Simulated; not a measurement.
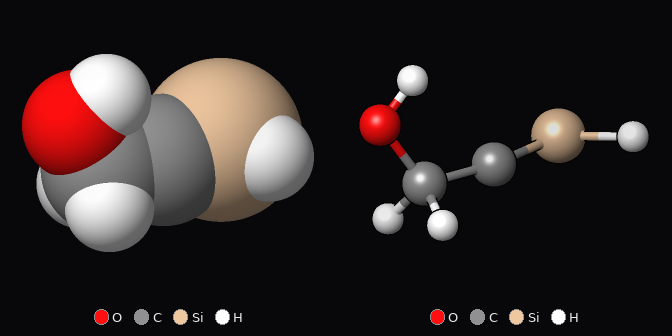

Both panels show the same species.

Computed geometry: PBE-D4/def2-SVP optimisation. No frequency run is at hand to confirm it as a minimum.

**Give the formula.**

C2H4OSi, 8 atoms: 2 carbon, 4 hydrogen, 1 oxygen and 1 silicon.

**How many atoms are distinct by symmetry?**

8: 1 O, 1 C, 1 C, 1 Si, 1 H, 1 H, 1 H, 1 H.

**Count the bonded pairs by element.**

2 C–H, 1 C–O, 1 C–C, 1 O–H, 1 Si–H, 1 C–Si. Sticks follow a distance rule.

**Which point group does it belong to?**

C1.

Time and hardware: the calculation behind this (8 atoms in its input) took 37 s of wall time on 2 threads of Arm Neoverse V2. The host was shared, and the program was a development build.
